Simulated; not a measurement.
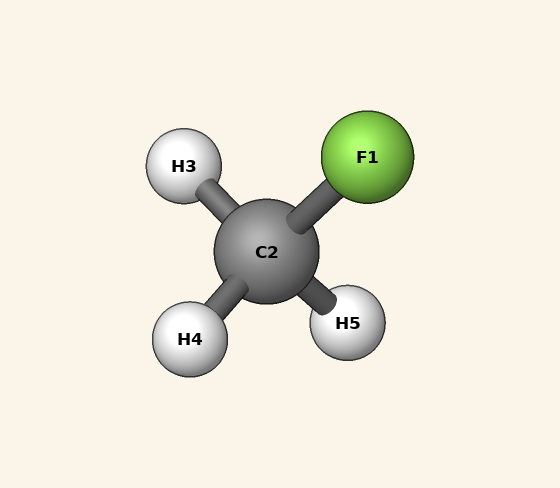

The questions are on Mulliken charges. Computed geometry: PBE0-D4/def2-TZVP optimisation. Method: RKS PBE0-D4/def2-TZVP.

List the Mulliken charges.

```tsv
atom	value (e)
F1	−0.24
C2	−0.12
H3	0.12
H4	0.12
H5	0.12
```

Mulliken values depend strongly on the basis set and can even reverse the polarity of a bond.

The PBE0-D4/def2-TZVP relaxation behind this (5 atoms in its input) took 1.8 s (wall time) on 4 threads (processor not recorded). The program was a development build.
